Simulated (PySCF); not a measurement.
```xyz
15
charge 0, multiplicity 1
C    -2.7369    0.4041    0.0834
C    -1.3145    0.2334   -0.3354
S    -0.6758    0.9786   -1.6352
Si   -0.1756   -0.9008    0.6912
P     1.5514   -1.4298   -0.6412
Si    2.5736    0.5989   -0.5722
H    -3.2406    1.1957   -0.4889
H    -3.2745   -0.5486   -0.0712
H    -2.8048    0.6195    1.1635
H    -0.9334   -2.1280    1.0951
H     0.1816   -0.1566    1.9425
H     2.3160   -1.9970    0.4295
H     2.6378    1.1778   -1.9429
H     1.9085    1.5633    0.3572
H     3.9713    0.3712   -0.0848
```

Describe the molecule in this file.

It has 15 atoms: 2 carbon, 9 hydrogen, 1 phosphorus, 1 sulfur and 2 silicon (C₂H₉PSSi₂). Its SMILES string is `CC(=S)[SiH2]P[SiH3]`. It has no ring. Among its groups: Si–H bond. The point group is C1. Coordination: 1 C tetrahedral; 1 C trigonal planar; 2 Si tetrahedral; 1 P trigonal pyramidal.

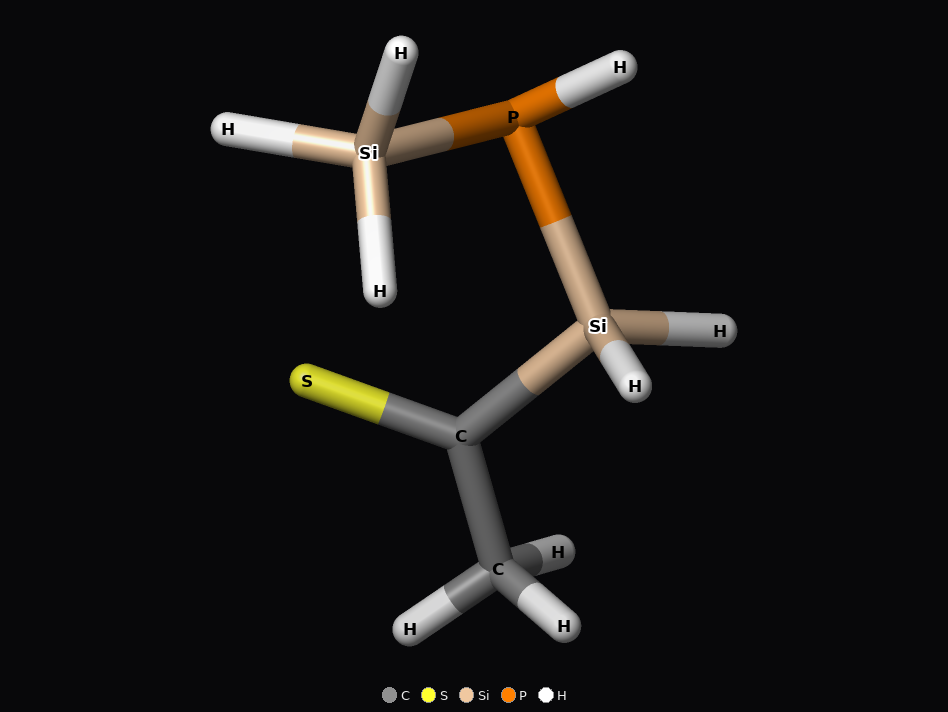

Figure drawn from computed geometries.

The TDDFT PBE0/def2-SVPD run behind this (15 atoms in its input) needed 2.9 min of wall time on one thread of Arm Neoverse V1, with a peak memory of 1 GiB. The host was shared with other jobs.
